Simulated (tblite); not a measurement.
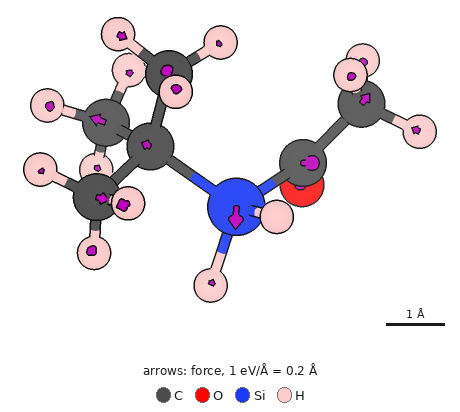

Starting geometry of C6H14OSi with the computed forces as purple arrows. Style: ball-and-stick. Shown at a tilt.

Computed with tblite 0.8.0, GFN2-xTB geometry optimisation, gas phase. 

> What follows when this structure is relaxed?

It isn't relaxed: the largest force vector, on a C atom, is 3.46 eV/Å. The final displacements have little in common with the starting forces (cosine between the two patterns 0.16). After 159 geometry steps the energy has fallen by 72.2 kJ/mol. The atom that moves furthest after the best rigid fit is the O atom (1.07 Å). Largest moves by element: O 1.07 Å, H 0.74 Å, C 0.38 Å, Si 0.13 Å. Some distances before and after: C–Si 1.822 → 1.926 Å, C–Si 1.855 → 1.921 Å, H–Si 1.502 → 1.463 Å, C–H 1.129 → 1.090 Å. Bond angles that change, for instance: C–C–Si 124.9° → 117.7°, C–C–H 104.2° → 110.9°, C–Si–C 113.5° → 106.9°. Among other motions, groups turn about C–C by about 40°, C–Si by about 25°, C–C by about 20°.

The GFN2-xTB geometry optimisation behind this (22 atoms in its input) took 2.3 s on one thread of Arm Neoverse N1, with a peak memory of 0.18 GiB. The host was shared with other jobs.
